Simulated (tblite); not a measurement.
## Run report: CH3P, relaxed scan

CH3P (phosphethene), SMILES C=P, computed with GFN2-xTB relaxed scan under a harmonic restraint, gas phase (tblite 0.8.0).

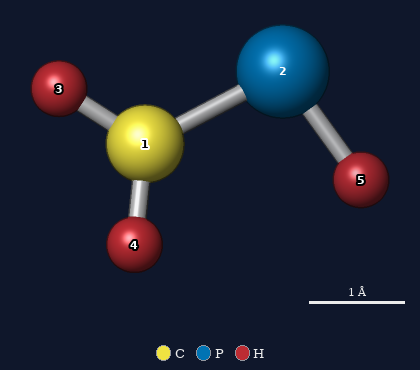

Fig. 1: The input geometry (ball-and-stick view, seen on its broad side; atoms are numbered from 1 in the order of the input).

The input:
```
{"job": {"xc": "GFN2-xTB", "basis": "xTB", "coordinate": [["t", [4, 1, 0, 2], 0.5], ["t", [4, 1, 0, 3], 0.5]], "kind": "drive"}, "charge": 0, "multiplicity": 1}
C     -1.276750     1.914453    -1.124863
P      0.276887     1.394095    -0.840819
H     -2.094833     1.473415    -0.578266
H     -1.543398     2.680739    -1.832710
H      0.931021     2.238600    -1.757459
```

The first line tells a small driver script what to run in tblite; the rest is the geometry in Å.

Launched with:
```bash
OMP_NUM_THREADS=1 python <driver script> task.json out
```

Output:
```
point  coordinate     E/eV
  0    103.900     -166.69860
  1    117.800     -166.52264
  2    131.700     -166.23211
  3    145.900     -165.83404
  4    160.400     -165.35100
  5    175.500     -164.82845
  6    199.700     -165.13300
  7    214.100     -165.83353
  8    228.200     -166.23129
  9    242.200     -166.52213
 10    256.100     -166.69814
 11    270.000     -166.75716
```

Key numbers:

- outcome: converged
- hardware: 1 CPU thread, shared host
- wall time: 0.64 s
- peak memory: 0.19 GiB

Hardware used: one thread of Arm Neoverse V1. The machine was shared with other jobs.
